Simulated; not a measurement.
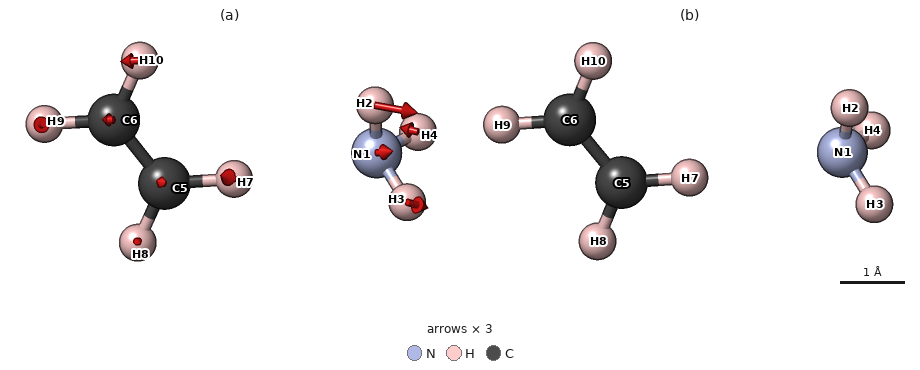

The structure of C$_{2}$H$_{7}$N before (left) and after (right) a relaxation, at one scale. The red arrows give the displacements, magnified 3 times.

Style: ball-and-stick. Shown at a tilt.

Computed with an electronic-structure code, RKS PBE0-D4/def2-TZVP. Set-up: force threshold 0.005 eV/Å; at most 200 steps.

### Describe what moved and what it gained.

After 17 geometry steps the energy has fallen by 0.058 eV. Largest force component: 0.94 eV/Å at the start, 0.0046 eV/Å at the end. The forces were under the threshold at step 12 (counted from 0), but the run went on from there. The largest move after the best rigid fit is that of H2, 0.25 Å. By element the largest moves are H 0.25 Å, N 0.11 Å, C 0.08 Å. Near-neighbour distances that change, for instance: C5–H7 1.108 → 1.087 Å, C5–H8 1.104 → 1.086 Å, C5–C6 1.342 → 1.324 Å, N1–H2 1.030 → 1.013 Å. Among the angles between lasting bonds that change: H2–N1–H3 105.0° → 107.0°. Cost: 14 s on 4 threads of Arm Neoverse V2 (shared host).

Limits of the set-up: the start holds two separate molecules, 2.3 Å apart at their closest, whose relative position is a soft coordinate.
